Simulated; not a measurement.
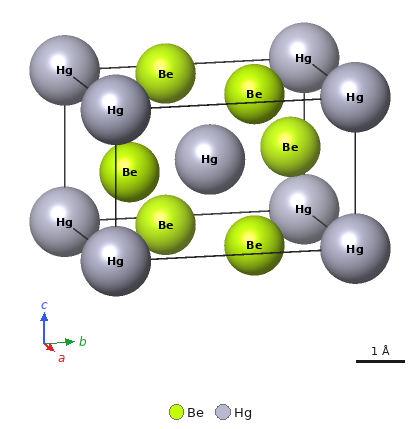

*The structure as given in the input (spheres-only view of the cell of the calculation, seen slightly off an axis).*

# Be$_{2}$Hg: single-point calculation

System: Be$_{2}$Hg (Pnnm, 6 atoms in the cell).
Method: DFT PBE, scalar-relativistic, plane waves, PAW, no spin polarisation.

The structure was made by swapping elements on the sites of another compound; it need not be a known phase. It belongs to a series of runs on one base structure; here: marcasite type (Pnnm, No. 58). Figures and captions count atoms from 1; the log counts them from 0 in places.

Input
```yaml
crystal:
  lattice:
    - [4.290928307, 0.0, 0.0]
    - [0.0, 5.2370448846, 0.0]
    - [0.0, 0.0, 3.2693154882]
  atoms:
    - { symbol: Be, position: [0.2004, 0.3787, 0.0] }
    - { symbol: Be, position: [0.7996, 0.6213, 0.0] }
    - { symbol: Be, position: [0.7004, 0.1213, 0.5] }
    - { symbol: Be, position: [0.2996, 0.8787, 0.5] }
    - { symbol: Hg, position: [0.0, 0.0, 0.0] }
    - { symbol: Hg, position: [0.5, 0.5, 0.5] }
basis:
  ecutwfc: 420
kpoints:
  mp_grid: { grid: [4, 4, 6] }
hamiltonian:
  xc: pbe
scf:
  occupations: { method: gaussian, width: 0.1 }
  lower_state_search: "off"
output:
  forces: true
  stress: true
  eigenvalues: true
```

Command:
```bash
dft run input.yaml --threads 1 --pin off --max-ram 2560MiB --backend cpu --events-out ev --progress --plain --runs-dir out
```

Output
```
Engine: dft, aarch64-unknown-linux-gnu
Pseudopotentials: kind: paw
Pseudopotential: Be, paw, valence charge 2, recommended cutoff 420 eV (normal), Be.paw
Pseudopotential: Hg, paw, valence charge 20, recommended cutoff 420 eV (normal), Hg.paw
Functional definition: PBE
  parameter kappa = 0.804
  parameter beta = 0.06672455060314922
  exchange = pbe_x(kappa = kappa, mu = beta*pi^2/3)
  correlation = pbe_c(beta = beta)
Crystal: 6 atoms, lattice volume = 73.467 Å³
Basis set: ecut = 420 eV, 1441 PW (Γ), exchange–correlation on 60×72×48 points (8 copies of the dense FFT grid, shifted against one another)
Bands: 30, of which v1, the nominal top of the filled ones, is band 24 counted from 1 (23 counted from 0)
Symmetry: 8 space group operations
Space group: Pnnm (ITA 58), of the structure as read, at distance tolerance 4.2e-5 Å
k-points: 36 of 96
Non-local potential: Be, projectors of the file, l = 0: 2, l = 1: 2, l = 2: 1
Non-local potential: Hg, projectors of the file, l = 0: 3, l = 1: 2, l = 2: 2, l = 3: 1
PAW form: soft (Blöchl's): semilocal exchange-correlation on the pseudo side does not see the compensation charge
PAW one-centre angular grid: Be, 110 points (default); XC on 64 Gauss nodes
PAW one-centre angular grid: Hg, 590 points (default); XC on 64 Gauss nodes
Initial density: superposition of atomic densities (neutral atoms: chi_scale 0, normalization atom), corrected by the library's trained network
Initial wavefunctions: pseudopotential atomic-orbital guess
Functional: x = pbe(κ = 0.804, μ = 0.2195149727645171), c = pbe(β = 0.06672455060314922)
SCF iter   1: F=—  HF=-27989.782394 eV  |F-HF|=—  |Δ(HF+E_count)|=         —  Δρ=3.99e-3  dr2=1.16e-2  ethr=1.77e-3  ⟨swp⟩=6.8  Hψ=5007  notcnv=0
preconditioner: auto → Resta (q_TF=auto, 2.541 Å⁻¹)  ε∞=6.4  [insulator: Δε(μ)=0.121 eV  Ē_g=10.580 eV  σ=0.100 eV  W_gap=0.60  n_scr=20 (ndim 8)  ℏωp=24.5 eV  f_vac=0.000  D(μ)=2.11/eV (n_scr^D=14)  ε∞_Penn≈6.4]
SCF iter   2: F=—  HF=-27989.781918 eV  |F-HF|=—  |Δ(HF+E_count)|=   4.76e-4  Δρ=2.28e-3  dr2=3.83e-3  ethr=2.42e-5  ⟨swp⟩=1.6  Hψ=1443  notcnv=0
SCF iter   3: F=—  HF=-27989.781452 eV  |F-HF|=—  |Δ(HF+E_count)|=   4.66e-4  Δρ=2.35e-4  dr2=4.19e-5  ethr=7.97e-6  ⟨swp⟩=2.0  Hψ=1210  notcnv=0
SCF iter   4: F=—  HF=-27989.781294 eV  |F-HF|=—  |Δ(HF+E_count)|=   1.59e-4  Δρ=1.14e-4  dr2=9.29e-6  ethr=8.73e-8  ⟨swp⟩=2.0  Hψ=1614  notcnv=0
SCF iter   5: F=—  HF=-27989.781292 eV  |F-HF|=—  |Δ(HF+E_count)|=   2.07e-6  Δρ=2.26e-5  dr2=3.47e-7  ethr=1.94e-8  ⟨swp⟩=2.2  Hψ=1688  notcnv=0
SCF iter   6: F=-27989.781292 eV  HF=-27989.781292 eV  |F-HF|=2.72e-9  |Δ(HF+E_count)|=   5.53e-8  Δρ=5.55e-6  dr2=1.63e-8  ethr=2.08e-10  ⟨swp⟩=7.0  Hψ=4260  notcnv=0
SCF 1 converged in 6 iterations: F = -27989.781292 eV  dr2 = 1.63e-8
  greatest PAW one-centre occupation: 1.000 electrons in one spin orbital (limit 2), on the Hg atom at site 4 (counted from 0), in its partial waves of l = 0
```

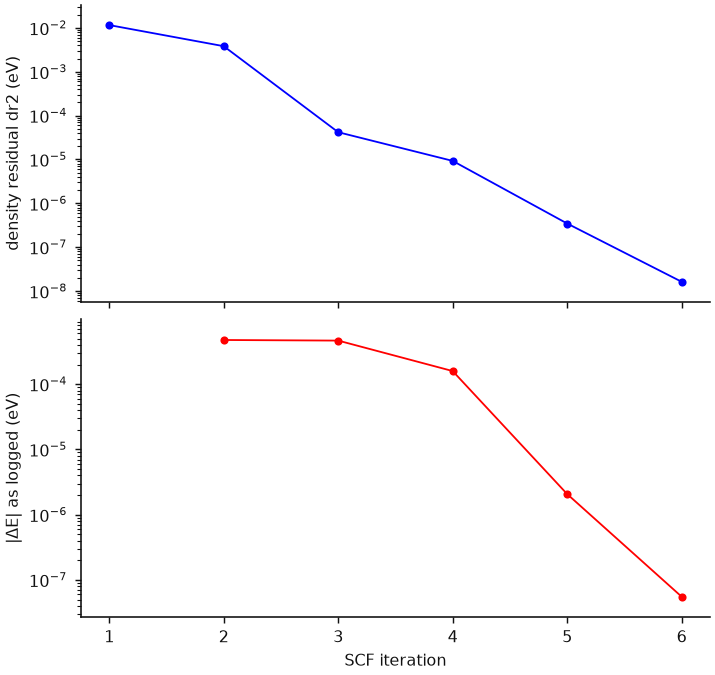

*Convergence of the self-consistent field: density residual dr2 and size of the energy change against the SCF iteration.*

The residual falls at every step.

```
SCF converged after 6 iterations
Free energy (F): -27989.781292 eV
Harris-Foulkes:  -27989.781292 eV  (|F-HF|=2.72e-9)
Internal energy: -27989.769950 eV  (E = F + TS)
E sigma→0 (E₀):  -27989.775621 eV
Entropy (-TS):   -0.011342 eV (-1.890 meV/atom)
Fermi energy:    13.771718 eV
--- Per-component energies (eV) ---
  E_band       = -825.569642
  E_kinetic    = 1305.146456
  E_local      = -5923.322551  (includes V_loc(G=0)·N_el)
  E_nonlocal   = 155.145771
  E_hartree    = 2569.471061
  E_xc         = -527.531379
  E_vxc        = -618.366942  (∫ρ·V_xc dr)
  E_paw        = -20123.194402  (= ΣΔE_a)
  E_vpaw       = -883.121405  (= ΣTr[D̂ρ^β])
  E_aug_tail   = 0.001741  (compensation charges beyond the density's cutoff)
  E_ewald      = -5445.486646
  E_smearing   = -0.011342  (= −TS)
  E_closure    = 0.000000  (closes the sum)
  Σ components = -27989.781292   (vs F -27989.781292, Δ=0.00e0)
--- Forces (eV/Å), atoms counted from 1 ---
  atom   1  Be    -0.73268194     0.44137421     0.00000000
  atom   2  Be     0.73268194    -0.44137421     0.00000000
  atom   3  Be    -0.73268194    -0.44137421     0.00000000
  atom   4  Be     0.73268194     0.44137421     0.00000000
  atom   5  Hg     0.00000000    -0.00000000     0.00000000
  atom   6  Hg     0.00000000     0.00000000     0.00000000
  max |Σ_I F_I| component: 1.58e-29 eV/Å
--- Stress (GPa, compression-positive) ---
       38.977106       0.000000       0.000000
        0.000000      35.523482       0.000000
        0.000000       0.000000      45.173540
  P = ⅓ Tr σ = 39.8914 GPa (398.914 kbar)
--- Band table (eV; the first three rows and the last of 36) ---
  k-point 0: bands = ["-103.1262", "-103.1261", "-51.5837", "-51.5824", "-51.5646", "-51.5613", "-51.5040", "-51.5021", "2.4473", "3.3815", "3.8219", "4.1169", "4.2568", "4.4641", "4.4912", "5.0012", "5.1790", "5.3854", "5.3951", "7.6162", "8.6916", "11.5098", "12.6272", "14.2579", "15.3368", "15.5183", "15.5952", "18.3437", "20.3104", "20.6294"]
  k-point 1: bands = ["-103.1261", "-103.1261", "-51.5877", "-51.5866", "-51.5641", "-51.5612", "-51.5036", "-51.5020", "2.8976", "3.7102", "4.0052", "4.2543", "4.3268", "4.3371", "4.3769", "4.9921", "5.0017", "5.0835", "5.3597", "7.6123", "9.3421", "12.0239", "12.3863", "13.1721", "15.3096", "15.5076", "15.7978", "17.1465", "19.1784", "20.3214"]
  k-point 2: bands = ["-103.1260", "-103.1259", "-51.5956", "-51.5950", "-51.5629", "-51.5613", "-51.5029", "-51.5019", "3.9252", "4.0580", "4.0659", "4.1062", "4.4587", "4.6401", "4.6421", "4.6491", "4.8267", "5.1939", "5.3104", "7.7827", "10.3576", "10.8407", "13.2371", "13.2566", "13.6617", "14.8106", "15.0057", "15.9230", "18.6228", "20.1639"]
  k-point 35: bands = ["-103.1259", "-103.1259", "-51.5993", "-51.5993", "-51.5618", "-51.5618", "-51.5024", "-51.5024", "3.7994", "3.7994", "4.2664", "4.2664", "4.3482", "4.3482", "4.9654", "4.9654", "5.4489", "5.4489", "8.0742", "8.0742", "9.9613", "9.9613", "10.9869", "10.9869", "11.6557", "11.6557", "17.0937", "17.0937", "19.7452", "19.7452"]
```

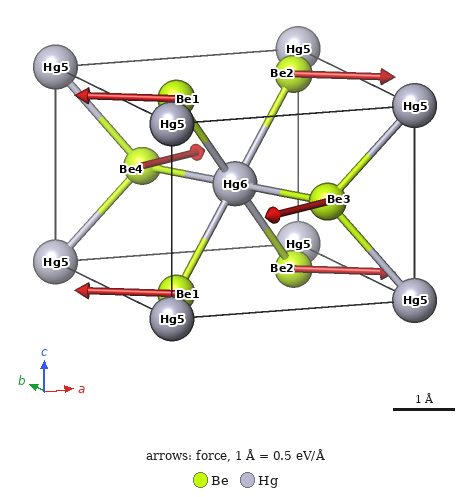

*Forces on the atoms as red arrows (ball-and-stick view of the cell of the calculation, seen slightly off an axis; atoms are numbered from 1 in the order of the input).*

The largest act on all 4 Be atoms (0.86 eV/Å). The geometry is not a stationary point of this energy.

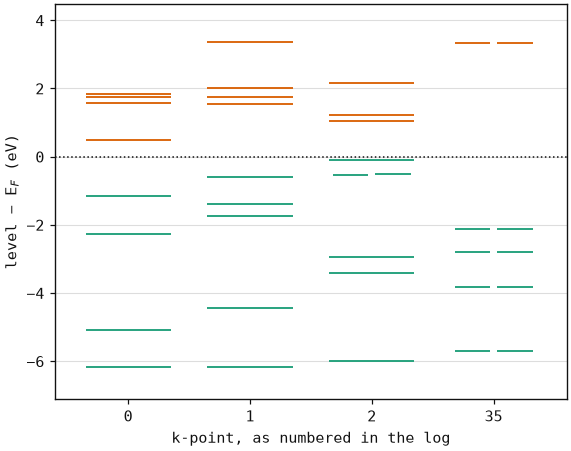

*Kohn–Sham levels near the Fermi level (dotted) at the few k-points that the log prints; levels within 0.02 eV of each other stand side by side.*

The system is metallic on the full mesh.

Key numbers

- outcome: converged
- space group (tolerance 0.01 Å): Pnnm (58)
- electrons treated: 48
- free energy: −27989.7813 eV
- Fermi energy: 13.772 eV
- gap on the k-point mesh: none (metallic)
- pressure: 39.89 GPa
- largest force (length of the vector): 0.855 eV/Å
- hardware: 1 thread of Arm Neoverse V2, 24 GiB of memory available, shared host
- wall time: 3.3 s
- peak memory: 0.34 GiB

Notes

Spin–orbit coupling is left out, which matters for Hg. The cell is under a pressure of 40 GPa at this level, so it is not at its equilibrium volume.
